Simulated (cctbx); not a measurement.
# Structure factors of ZnFe₃C: free atoms against the crystal

ZnFe₃C in the cubic space group Pm3̄m; a = 3.784 Å. Static structure factors of the conventional cell, from a PBE density from GPAW (a 550 eV cutoff and 6 × 6 × 6 k-points), are set against those of free spherical atoms at the same places. The cell and the atoms were relaxed with PBE first. The run is spin-polarised and started ferromagnetic.

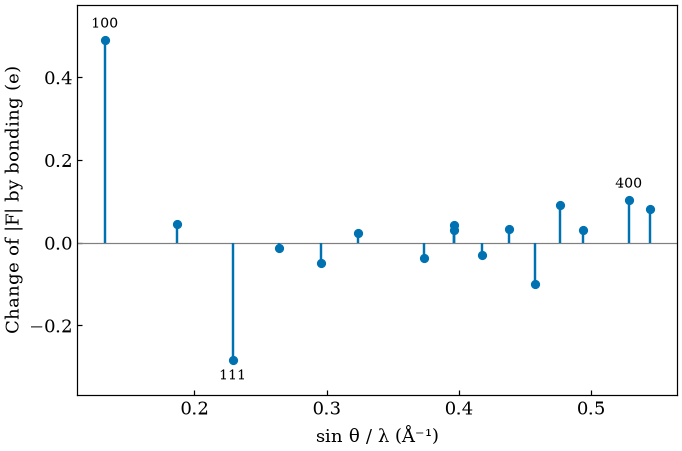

The largest change is on 100, which superposed free atoms leave at 0.29 e and the crystal lifts to 0.78 e. Past 0.37 Å⁻¹ no reflection shown changes by more than 0.11 e. The outer electrons, which bonding moves, are spread out in space, so they scatter to low angles; the compact cores rule the rest.

The structure is taken as given: this run doesn't tell whether it is the form that the compound takes at room conditions.

Values given without a source come from calculations.

Wall times in the study that this comes from, which may hold more runs than are used here (ZnFe3C), on shared hosts:

| program | run | level | atoms | k-mesh | cutoff | hardware | wall time |
| --- | --- | --- | --- | --- | --- | --- | --- |
| GPAW | SCF and density | PBE, spin-polarised | 5 | 6×6×6 | 550 eV | 4 MPI ranks of Intel Xeon Platinum 8581C at 2.30GHz (Emerald Rapids) | 18 s |
| cctbx | structure factors | – | – | – | – | 1 thread of Intel Xeon Platinum 8581C at 2.30GHz (Emerald Rapids) | 0.23 s |

Each time is that of one step. Some steps read the files of earlier runs, which need not all be listed here.
